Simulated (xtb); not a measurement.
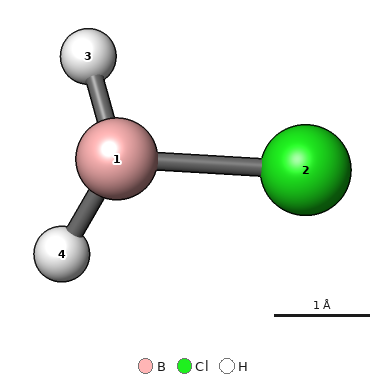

Figure 1. The starting structure (ball-and-stick view, seen on its broad side; atoms are numbered from 1 in the order of the input).

**Geometry relaxation of BH₂Cl (charge −1) (part 1 of 2)**

- system: BH₂Cl, charge −1, multiplicity 2, SMILES [BH2-]Cl
- method: GFN2-xTB (xtb 6.7.1 later snapshot)

Output:
```
* xtb version 6.7.1
   ID    Z sym.   atoms
    1    5 B      1
    2   17 Cl     2
    3    1 H      3, 4

           -------------------------------------------------
          |                Calculation Setup                |
           -------------------------------------------------

          program call               : xtb mol.xyz -c -1 --uhf 1 --opt tight --gfn 2 -I input.inp
          coordinate file            : mol.xyz
          omp threads                :                     1

           -------------------------------------------------
          |                 G F N 2 - x T B                 |
           -------------------------------------------------

      * Hamiltonian:
        H0-scaling (s, p, d)           1.850000    2.230000    2.230000
        zeta-weighting                 0.500000
      * Dispersion:
        s8                             2.700000
        a1                             0.520000
        a2                             5.000000
        s9                             5.000000
      * Repulsion:
        kExp                           1.500000    1.000000
        rExp                           1.000000
      * Coulomb:
        alpha                          2.000000
        third order                    shell-resolved
        anisotropic                    true
        a3                             3.000000
        a5                             4.000000
        cn-shift                       1.200000
        cn-exp                         4.000000
        max-rad                        5.000000

          ...................................................
          :                      SETUP                      :
          :.................................................:
          :  # basis functions                  16          :
          :  # atomic orbitals                  15          :
          :  # shells                            7          :
          :  # electrons                        13          :
          :  max. iterations                   250          :
          :  Hamiltonian                  GFN2-xTB          :
          :  restarted?                      false          :
          :  GBSA solvation                  false          :
          :  PC potential                    false          :
          :  electronic temp.          300.0000000     K    :
          :  accuracy                    1.0000000          :
          :  -> integral cutoff          0.2500000E+02      :
          :  -> integral neglect         0.1000000E-07      :
          :  -> SCF convergence          0.1000000E-05 Eh   :
          :  -> wf. convergence          0.1000000E-03 e    :
          :  Broyden damping             0.4000000          :
          :  net charge                         -1          :
          :  unpaired electrons                  1          :
          ...................................................

 iter      E             dE          RMSdq      gap      omega  full diag
   1     -6.7563392 -0.675634E+01  0.116E+01    1.86       0.0  T
   2     -6.9591642 -0.202825E+00  0.692E+00    4.55       1.0  T
   3     -6.9656118 -0.644759E-02  0.348E+00    4.54       1.0  T
   4     -6.9669051 -0.129331E-02  0.894E-01    4.58       1.0  T
   5     -6.9544782  0.124270E-01  0.198E+00    4.24       1.0  T
   6     -6.9671130 -0.126349E-01  0.579E-01    4.45       1.0  T
   7     -6.9680506 -0.937595E-03  0.286E-01    4.49       1.0  T
   8     -6.9677458  0.304831E-03  0.380E-01    4.52       1.0  T
   9     -6.9682914 -0.545651E-03  0.159E-02    4.47       3.1  T
  10     -6.9682906  0.847937E-06  0.214E-02    4.47       2.3  T
  11     -6.9682915 -0.909351E-06  0.817E-03    4.47       6.1  T
  12     -6.9682917 -0.227228E-06  0.269E-03    4.47      18.6  T
  13     -6.9682917 -0.766315E-08  0.188E-03    4.47      26.5  T
  14     -6.9682918 -0.134333E-07  0.311E-04    4.47     160.6  T
  15     -6.9682918  0.314770E-11  0.946E-05    4.47     528.3  T

   *** convergence criteria satisfied after 15 iterations ***

         #    Occupation            Energy/Eh            Energy/eV
      -------------------------------------------------------------
         1        2.0000           -0.8148594             -22.1735
         2        2.0000           -0.2598577              -7.0711
         3        2.0000           -0.2114378              -5.7535
         4        2.0000           -0.2073791              -5.6431
         5        2.0000           -0.1957095              -5.3255
         6        2.0000           -0.1806577              -4.9159
         7        1.0000           -0.0166847              -0.4540 (HOMO)
         8                          0.1477043               4.0192 (LUMO)
         9                          0.2864512               7.7947
        10                          0.2873816               7.8201
        11                          0.2893645               7.8740
        12                          0.2921353               7.9494
       ...                                ...                  ...
        15                          0.4895948              13.3226
      -------------------------------------------------------------
                  HL-Gap            0.1643890 Eh            4.4733 eV
             Fermi-level           -0.0165807 Eh           -0.4512 eV

 SCC (total)                   0 d,  0 h,  0 min,  0.002 sec
 SCC setup                      ...        0 min,  0.000 sec (  3.033%)
 Dispersion                     ...        0 min,  0.000 sec (  1.072%)
 classical contributions        ...        0 min,  0.000 sec (  0.264%)
 integral evaluation            ...        0 min,  0.000 sec ( 11.149%)
 iterations                     ...        0 min,  0.001 sec ( 69.056%)
 molecular gradient             ...        0 min,  0.000 sec ( 12.486%)
 printout                       ...        0 min,  0.000 sec (  2.465%)

         :::::::::::::::::::::::::::::::::::::::::::::::::::::
         ::                     SUMMARY                     ::
         :::::::::::::::::::::::::::::::::::::::::::::::::::::
         :: total energy              -6.954668031021 Eh    ::
         :: gradient norm              0.024534532907 Eh/a0 ::
         :: HOMO-LUMO gap              4.473251960549 eV    ::
         ::.................................................::
         :: SCC energy                -6.968291722897 Eh    ::
         :: -> isotropic ES            0.158361790787 Eh    ::
         :: -> anisotropic ES         -0.001281409146 Eh    ::
         :: -> anisotropic XC         -0.002871611535 Eh    ::
         :: -> dispersion             -0.002222387879 Eh    ::
         :: repulsion energy           0.013623691876 Eh    ::
         :: add. restraining           0.000000000000 Eh    ::
         :: total charge              -1.000000000000 e     ::
         :::::::::::::::::::::::::::::::::::::::::::::::::::::

      -----------------------------------------------------------
     |                   =====================                   |
     |                        A N C O P T                        |
     |                   =====================                   |
     |               Approximate Normal Coordinate               |
     |                Rational Function Optimizer                |
      -----------------------------------------------------------

          ...................................................
          :                      SETUP                      :
          :.................................................:
          :   optimization level             tight          :
          :   max. optcycles                   200          :
          :   ANC micro-cycles                  20          :
          :   degrees of freedom                 6          :
          :.................................................:
          :   RF solver                   davidson          :
          :   write xtbopt.log                true          :
          :   linear?                        false          :
          :   energy convergence         0.1000000E-05 Eh   :
          :   grad. convergence          0.8000000E-03 Eh/α :
          :   maximum RF displ.          1.0000000          :
          :   Hlow (freq-cutoff)         0.1000000E-01      :
          :   Hmax (freq-cutoff)         5.0000000          :
          :   S6 in model hess.         20.0000000          :
          ...................................................

generating ANC from exact Hessian ...
Using Lindh-Hessian
 Shifting diagonal of input Hessian by    0.0000000000000000
 Lowest  eigenvalues of input Hessian
    0.000000    0.000000    0.000000    0.000000    0.000000    0.000000
    0.014198    0.017363    0.036284    0.292427    0.497055    0.647500
 Highest eigenvalues
    0.014198    0.017363    0.036284    0.292427    0.497055    0.647500

........................................................................
.............................. CYCLE    1 ..............................
........................................................................

 iter      E             dE          RMSdq      gap      omega  full diag
   1     -6.9682918 -0.696829E+01  0.406E-05    4.47       0.0  T
   2     -6.9682918 -0.593658E-11  0.169E-05    4.47    2959.3  T
   3     -6.9682918 -0.209610E-12  0.817E-06    4.47    6120.4  T
     SCC iter.                  ...        0 min,  0.000 sec
     gradient                   ...        0 min,  0.000 sec
 * total energy  :    -6.9546680 Eh     change       -0.1531042E-10 Eh
   gradient norm :     0.0245347 Eh/α   predicted     0.0000000E+00 (-100.00%)
   displ. norm   :     0.3933731 α      lambda       -0.4817883E-02
   maximum displ.:     0.3795680 α      in ANC's #2, #1, #4, ...

........................................................................
.............................. CYCLE    2 ..............................
........................................................................

 iter      E             dE          RMSdq      gap      omega  full diag
   1     -6.9702468 -0.697025E+01  0.111E+00    4.86       0.0  T
   2     -6.9702814 -0.345348E-04  0.683E-01    4.85       1.0  T
   3     -6.9702923 -0.109745E-04  0.701E-02    4.85       1.0  T
   4     -6.9702961 -0.380917E-05  0.503E-02    4.84       1.0  T
   5     -6.9702991 -0.294687E-05  0.288E-02    4.84       1.7  T
   6     -6.9703005 -0.136445E-05  0.755E-03    4.83       6.6  T
   7     -6.9703005 -0.452979E-07  0.261E-03    4.83      19.1  T
   8     -6.9703005 -0.382641E-08  0.108E-03    4.83      46.5  T
   9     -6.9703005 -0.161578E-08  0.360E-04    4.83     139.0  T
  10     -6.9703005 -0.121513E-09  0.253E-05    4.83    1975.3  T
     SCC iter.                  ...        0 min,  0.000 sec
     gradient                   ...        0 min,  0.000 sec
 * total energy  :    -6.9549956 Eh     change       -0.3275527E-03 Eh
   gradient norm :     0.0206631 Eh/α   predicted    -0.2781709E-02 ( 749.24%)
   displ. norm   :     0.2219460 α      lambda       -0.3827035E-02
   maximum displ.:     0.2038631 α      in ANC's #2, #1, #4, ...

........................................................................
.............................. CYCLE    3 ..............................
........................................................................

 iter      E             dE          RMSdq      gap      omega  full diag
   1     -6.9748326 -0.697483E+01  0.692E-01    4.76       0.0  T
   2     -6.9748611 -0.284267E-04  0.398E-01    4.75       1.0  T
   3     -6.9748699 -0.883851E-05  0.521E-02    4.74       1.0  T
   4     -6.9748705 -0.567928E-06  0.121E-02    4.74       4.1  T
   5     -6.9748705 -0.816082E-07  0.747E-03    4.75       6.7  T
   6     -6.9748706 -0.529606E-07  0.542E-03    4.75       9.2  T
   7     -6.9748706 -0.374319E-07  0.350E-03    4.75      14.3  T
   8     -6.9748706 -0.181262E-07  0.368E-04    4.75     135.8  T
   9     -6.9748706 -0.975078E-10  0.172E-04    4.75     291.1  T
     SCC iter.                  ...        0 min,  0.000 sec
     gradient                   ...        0 min,  0.000 sec
 * total energy  :    -6.9565215 Eh     change       -0.1525957E-02 Eh
   gradient norm :     0.0077704 Eh/α   predicted    -0.2007777E-02 (  31.57%)
   displ. norm   :     0.3183463 α      lambda       -0.1801463E-02
   maximum displ.:     0.3044233 α      in ANC's #1, #2, #4, ...

........................................................................
.............................. CYCLE    4 ..............................
........................................................................

 iter      E             dE          RMSdq      gap      omega  full diag
   1     -6.9746785 -0.697468E+01  0.921E-01    5.04       0.0  T
   2     -6.9746962 -0.177048E-04  0.565E-01    5.03       1.0  T
   3     -6.9747049 -0.868459E-05  0.561E-02    5.03       1.0  T
   4     -6.9747066 -0.172310E-05  0.436E-02    5.02       1.1  T
   5     -6.9747090 -0.242545E-05  0.244E-02    5.02       2.0  T
   6     -6.9747100 -0.100303E-05  0.433E-03    5.02      11.5  T
   7     -6.9747100 -0.143255E-07  0.166E-03    5.02      30.1  T
   8     -6.9747100 -0.115365E-08  0.617E-04    5.02      81.0  T
   9     -6.9747100 -0.441958E-09  0.274E-04    5.02     182.8  T
     SCC iter.                  ...        0 min,  0.000 sec
     gradient                   ...        0 min,  0.000 sec
 * total energy  :    -6.9555744 Eh     change        0.9471272E-03 Eh
   gradient norm :     0.0145147 Eh/α   predicted    -0.9920124E-03 (-204.74%)
   displ. norm   :     0.2116511 α      lambda       -0.2670918E-02
   maximum displ.:     0.1959247 α      in ANC's #1, #2, #4, ...

........................................................................
.............................. CYCLE    5 ..............................
........................................................................

 iter      E             dE          RMSdq      gap      omega  full diag
   1     -6.9752235 -0.697522E+01  0.614E-01    4.93       0.0  T
   2     -6.9752290 -0.557359E-05  0.375E-01    4.93       1.0  T
   3     -6.9752313 -0.224286E-05  0.277E-02    4.93       1.8  T
   4     -6.9752317 -0.417082E-06  0.205E-02    4.93       2.4  T
   5     -6.9752321 -0.446113E-06  0.121E-02    4.94       4.1  T
   6     -6.9752324 -0.252811E-06  0.330E-03    4.94      15.1  T
   7     -6.9752324 -0.924806E-08  0.110E-03    4.94      45.5  T
   8     -6.9752324 -0.663050E-09  0.389E-04    4.94     128.5  T
   9     -6.9752324 -0.193297E-09  0.155E-04    4.94     321.8  T
     SCC iter.                  ...        0 min,  0.000 sec
     gradient                   ...        0 min,  0.000 sec
 * total energy  :    -6.9569054 Eh     change       -0.1330951E-02 Eh
   gradient norm :     0.0039254 Eh/α   predicted    -0.1395283E-02 (   4.83%)
   displ. norm   :     0.0134032 α      lambda       -0.3767670E-04
   maximum displ.:     0.0085959 α      in ANC's #2, #5, #3, ...

........................................................................
.............................. CYCLE    6 ..............................
........................................................................

 iter      E             dE          RMSdq      gap      omega  full diag
   1     -6.9750213 -0.697502E+01  0.366E-02    4.99       0.0  T
   2     -6.9750217 -0.375844E-06  0.236E-02    4.99       2.1  T
   3     -6.9750220 -0.283201E-06  0.118E-02    4.99       4.2  T
   4     -6.9750221 -0.131792E-06  0.667E-03    4.99       7.5  T
   5     -6.9750221 -0.527859E-07  0.444E-03    4.99      11.3  T
   6     -6.9750222 -0.317489E-07  0.536E-04    4.99      93.2  T
   7     -6.9750222 -0.558122E-10  0.635E-05    4.99     787.7  T
     SCC iter.                  ...        0 min,  0.000 sec
     gradient                   ...        0 min,  0.000 sec
 * total energy  :    -6.9569349 Eh     change       -0.2949910E-04 Eh
   gradient norm :     0.0025390 Eh/α   predicted    -0.1884209E-04 ( -36.13%)
   displ. norm   :     0.0200073 α      lambda       -0.4481822E-04
   maximum displ.:     0.0143126 α      in ANC's #5, #4, #3, ...

........................................................................
.............................. CYCLE    7 ..............................
........................................................................
```

Run time: the xtb run behind this (4 atoms in its input) took 0.03 s of wall time on one thread of Arm Neoverse V2. Command: `xtb mol.xyz -c -1 --uhf 1 --opt tight --gfn 2 -I input.inp > mol.out`. The host was shared with other jobs, which can slow a run.
